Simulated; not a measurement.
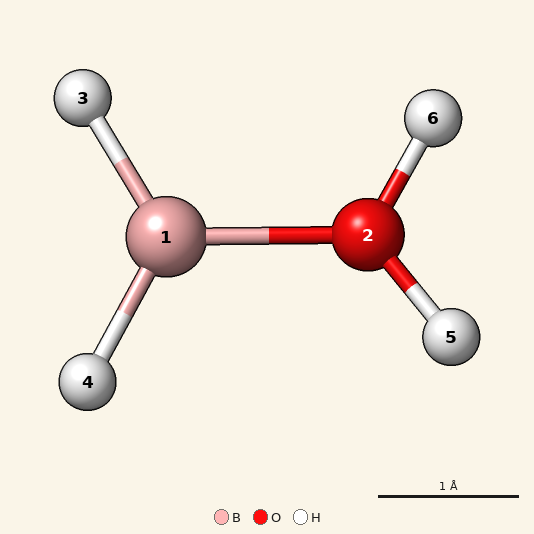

Source: calculation with the program.

Orthographic view with a scale bar. Charge +1, singlet. Geometry: atoms displaced at random (about 0.05 Å) from a stationary point of GFN2-xTB.

Give an XYZ file in the frame of the picture: x to the right, y up, z towards the viewer, origin at the mean of the atomic positions.

```xyz
6
BH4O
B   -0.71  -0.02  -0.02
O    0.74   0.00   0.02
H   -1.31   0.98  -0.32
H   -1.27  -1.06   0.18
H    1.34  -0.74   0.26
H    1.21   0.84  -0.11
```

Time and hardware: the CCSD(T)/def2-TZVPP run behind this (6 atoms in its input) took 7.5 s on 4 threads (processor not recorded). The program was a development build.
